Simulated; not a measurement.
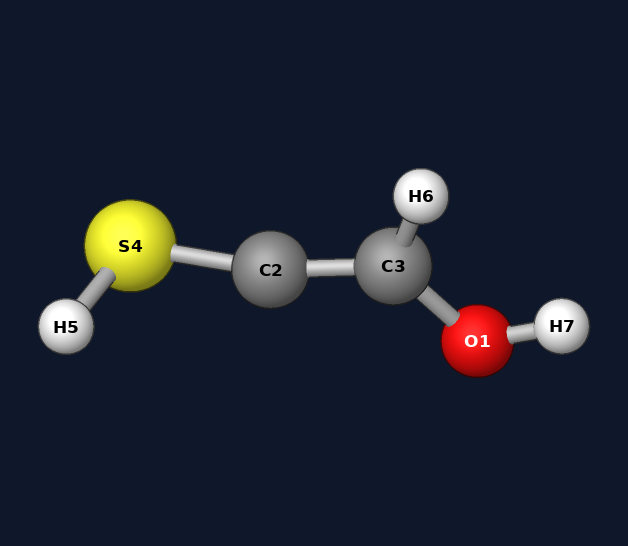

The questions are on Mulliken charges. The species has charge +1 and is a spin singlet. Computed geometry: PBE0-D4/def2-TZVP optimisation. No frequency run is at hand to confirm it as a minimum. Properties computed with RKS PBE0-D4/def2-TZVP.

Give the Mulliken charges atom by atom.

| atom | value (e) |
| --- | --- |
| O1 | −0.27 |
| C2 | 0.05 |
| C3 | 0.14 |
| S4 | 0.25 |
| H5 | 0.23 |
| H6 | 0.21 |
| H7 | 0.38 |

Mulliken values depend strongly on the basis set and can even reverse the polarity of a bond.

Cost: the PBE0-D4/def2-TZVP run behind this (7 atoms in its input) needed 29 s of wall time on 2 threads of Arm Neoverse V2. The host was shared, and the program was a development build.
